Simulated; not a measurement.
# Single-point calculation of SiN

The run: single-point calculation of SiN (4 atoms in the cell). Method and program: DFT PBE, scalar-relativistic, plane waves, PAW, no spin polarisation.

The structure was made by swapping elements on the sites of another compound; it need not be a known phase. It belongs to a series of runs on one base structure; here: litharge type (P4/nmm, No. 129). Figures and captions count atoms from 1; the log counts them from 0 in places.

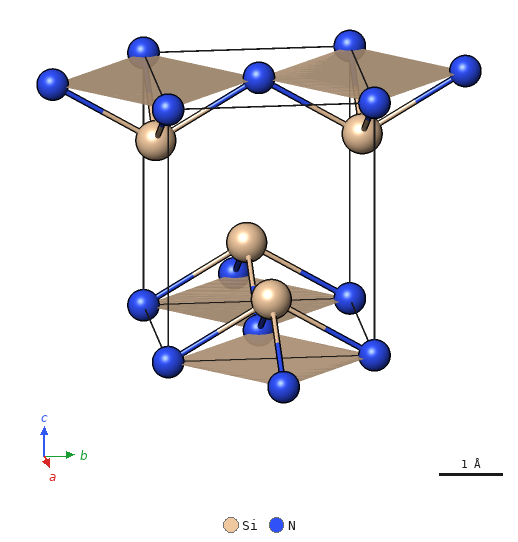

**Figure 1.** The structure (polyhedral view of the cell of the calculation, seen at an oblique angle; polyhedra are completed across the faces of the cell).

### The input
```yaml
crystal:
  lattice:
    - [3.3075065491, 0.0, 0.0]
    - [0.0, 3.3075065491, 0.0]
    - [0.0, 0.0, 4.179322134]
  atoms:
    - { symbol: Si, position: [0.0, 0.5, 0.2351] }
    - { symbol: Si, position: [0.5, 0.0, 0.7649] }
    - { symbol: "N", position: [0.0, 0.0, 0.0] }
    - { symbol: "N", position: [0.5, 0.5, 0.0] }
basis:
  ecutwfc: 420
kpoints:
  mp_grid: { grid: [6, 6, 4] }
hamiltonian:
  xc: pbe
scf:
  occupations: { method: gaussian, width: 0.1 }
  lower_state_search: "off"
output:
  forces: true
  stress: true
  eigenvalues: true
```

Hardware: 1 thread of Intel Xeon (Granite Rapids), 192 GiB of memory available, shared host.

Command:
```bash
dft run input.yaml --threads 1 --pin off --max-ram 2560MiB --backend cpu --events-out ev --progress --plain --runs-dir out
```

### What the program printed
```
Engine: dft, x86_64-unknown-linux-gnu
Pseudopotentials: kind: paw
Pseudopotential: Si, paw, valence charge 4, recommended cutoff 420 eV (normal), Si.paw
Pseudopotential: N, paw, valence charge 5, recommended cutoff 420 eV (normal), N.paw
Functional definition: PBE
  parameter kappa = 0.804
  parameter beta = 0.06672455060314922
  exchange = pbe_x(kappa = kappa, mu = beta*pi^2/3)
  correlation = pbe_c(beta = beta)
Crystal: 4 atoms, lattice volume = 45.720 Å³
Basis set: ecut = 420 eV, 877 PW (Γ), exchange–correlation on 48×48×60 points (8 copies of the dense FFT grid, shifted against one another)
Bands: 13, of which v1, the nominal top of the filled ones, is band 9 counted from 1 (8 counted from 0)
Symmetry: 16 space group operations
Space group: P4/nmm (ITA 129), of the structure as read, at distance tolerance 3.6e-5 Å
k-points: 30 of 144
Non-local potential: Si, projectors of the file, l = 0: 2, l = 1: 2, l = 2: 2
Non-local potential: N, projectors of the file, l = 0: 2, l = 1: 2, l = 2: 1
PAW form: soft (Blöchl's): semilocal exchange-correlation on the pseudo side does not see the compensation charge
PAW one-centre angular grid: Si, 110 points (default); XC on 64 Gauss nodes
PAW one-centre angular grid: N, 110 points (default); XC on 64 Gauss nodes
Initial density: superposition of atomic densities (neutral atoms: chi_scale 0, normalization atom), corrected by the library's trained network
Initial wavefunctions: pseudopotential atomic-orbital guess
Functional: x = pbe(κ = 0.804, μ = 0.2195149727645171), c = pbe(β = 0.06672455060314922)
SCF iter   1: F=—  HF=-2038.005229 eV  |F-HF|=—  |Δ(HF+E_count)|=         —  Δρ=8.22e-3  dr2=1.41e-2  ethr=1.77e-3  ⟨swp⟩=5.4  Hψ=2456  notcnv=0
preconditioner: auto → none  [insulator: Δε(μ)=0.097 eV  Ē_g=11.182 eV  σ=0.100 eV  W_gap=0.50  n_scr=6 (ndim 8)  ℏωp=23.3 eV  f_vac=0.000  D(μ)=2.00/eV (n_scr^D=18)  ε∞_Penn≈5.3]
SCF iter   2: F=—  HF=-2038.005671 eV  |F-HF|=—  |Δ(HF+E_count)|=   4.42e-4  Δρ=3.19e-3  dr2=1.89e-3  ethr=7.83e-5  ⟨swp⟩=1.0  Hψ=630  notcnv=0
SCF iter   3: F=—  HF=-2038.006266 eV  |F-HF|=—  |Δ(HF+E_count)|=   5.95e-4  Δρ=1.02e-3  dr2=2.82e-4  ethr=1.05e-5  ⟨swp⟩=2.1  Hψ=561  notcnv=0
SCF iter   4: F=—  HF=-2038.006305 eV  |F-HF|=—  |Δ(HF+E_count)|=   3.91e-5  Δρ=9.93e-5  dr2=1.94e-6  ethr=1.56e-6  ⟨swp⟩=1.9  Hψ=546  notcnv=0
SCF iter   5: F=—  HF=-2038.006376 eV  |F-HF|=—  |Δ(HF+E_count)|=   7.14e-5  Δρ=1.51e-5  dr2=8.05e-8  ethr=1.08e-8  ⟨swp⟩=2.3  Hψ=648  notcnv=0
SCF iter   6: F=-2038.006376 eV  HF=-2038.006376 eV  |F-HF|=4.76e-10  |Δ(HF+E_count)|=   3.13e-8  Δρ=1.35e-6  dr2=3.60e-10  ethr=4.47e-10  ⟨swp⟩=2.5  Hψ=1509  notcnv=0
SCF 1 converged in 6 iterations: F = -2038.006376 eV  dr2 = 3.60e-10
  greatest PAW one-centre occupation: 0.817 electrons in one spin orbital (limit 2), on the N atom at site 3 (counted from 0), in its partial waves of l = 0
SCF converged after 6 iterations
Free energy (F): -2038.006376 eV
Harris-Foulkes:  -2038.006376 eV  (|F-HF|=4.76e-10)
Internal energy: -2037.997291 eV  (E = F + TS)
E sigma→0 (E₀):  -2038.001834 eV
Entropy (-TS):   -0.009085 eV (-2.271 meV/atom)
Fermi energy:    8.684196 eV
--- Per-component energies (eV) ---
  E_band       = 30.662186
  E_kinetic    = 348.274843
  E_local      = -591.926835  (includes V_loc(G=0)·N_el)
  E_nonlocal   = 140.954119
  E_hartree    = 211.801494
  E_xc         = -231.629014
  E_vxc        = -247.948441  (∫ρ·V_xc dr)
  E_paw        = -1279.073523  (= ΣΔE_a)
  E_vpaw       = -42.294492  (= ΣTr[D̂ρ^β])
  E_aug_tail   = 0.000207  (compensation charges beyond the density's cutoff)
  E_ewald      = -636.398582
  E_smearing   = -0.009085  (= −TS)
  E_closure    = 0.000000  (closes the sum)
  Σ components = -2038.006376   (vs F -2038.006376, Δ=0.00e0)
--- Forces (eV/Å), atoms counted from 1 ---
  atom   1  Si     0.00000000     0.00000000    -2.00212666
  atom   2  Si    -0.00000000     0.00000000     2.00212666
  atom   3  N      0.00000000     0.00000000    -0.00000000
  atom   4  N     -0.00000000     0.00000000     0.00000000
  max |Σ_I F_I| component: 0.00e0 eV/Å
--- Stress (GPa, compression-positive) ---
        7.733522      -0.000000      -0.000000
       -0.000000       7.733522      -0.000000
       -0.000000      -0.000000     -11.094295
  P = ⅓ Tr σ = 1.4576 GPa (14.576 kbar)
--- Band table (eV; the first three rows and the last of 30) ---
  k-point 0: bands = ["-10.0820", "-3.5347", "0.7524", "1.7976", "1.7976", "3.0412", "6.7204", "8.1313", "8.1313", "10.4806", "14.1893", "14.8488", "14.8488"]
  k-point 1: bands = ["-9.9986", "-3.5125", "-0.6953", "1.8520", "1.8520", "5.4055", "6.5214", "8.0989", "8.0989", "10.7789", "12.6379", "13.2384", "13.2384"]
  k-point 2: bands = ["-9.9106", "-3.4899", "-1.5073", "1.9083", "1.9083", "6.3346", "8.0599", "8.0599", "8.1273", "10.1425", "11.3503", "12.5124", "12.5124"]
  k-point 29: bands = ["-6.4757", "-6.4757", "-1.2588", "-1.2588", "3.1816", "3.1816", "6.4357", "6.4357", "9.7286", "9.7286", "13.5104", "13.5104", "17.0971"]
```

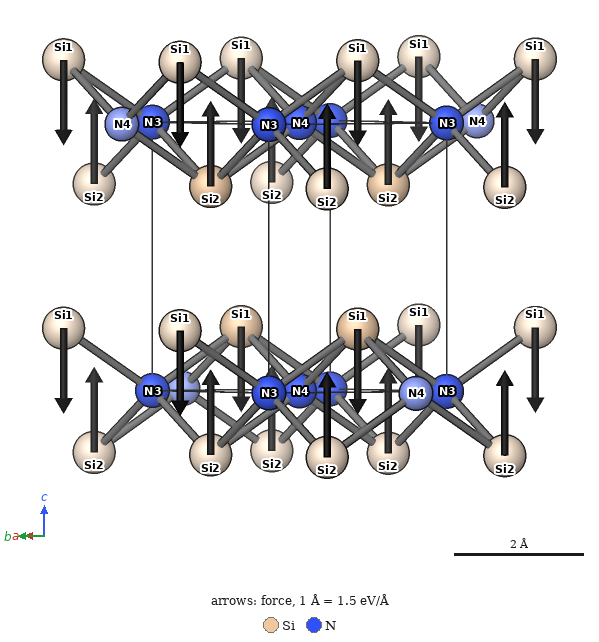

**Figure 2.** Forces on the atoms as black arrows (ball-and-stick view of the cell of the calculation, seen at an oblique angle; neighbours outside the cell are drawn fainter; atoms are numbered from 1 in the order of the input). The largest act on Si1, Si2 (2.00 eV/Å). The geometry is not a stationary point of this energy.

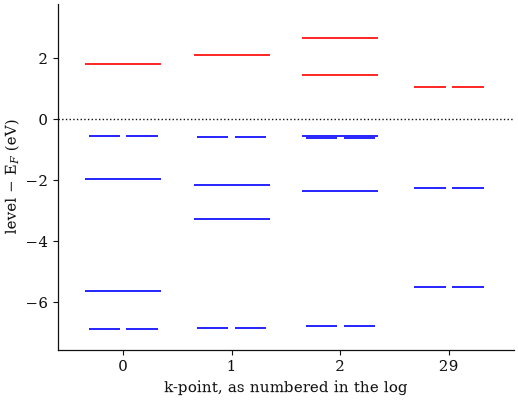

**Figure 3.** Kohn–Sham levels near the Fermi level (dotted) at the few k-points that the log prints; levels within 0.02 eV of each other stand side by side. The system is metallic on the full mesh.

### Summary

| quantity | value |
| --- | --- |
| outcome | converged |
| space group (tolerance 0.01 Å) | P4/nmm (129) |
| electrons treated | 18 |
| free energy | −2038.0064 eV |
| Fermi energy | 8.684 eV |
| gap on the k-point mesh | none (metallic) |
| pressure | 1.46 GPa |
| largest force (length of the vector) | 2.002 eV/Å |
| wall time | 0.69 s |
| peak memory | 0.34 GiB |
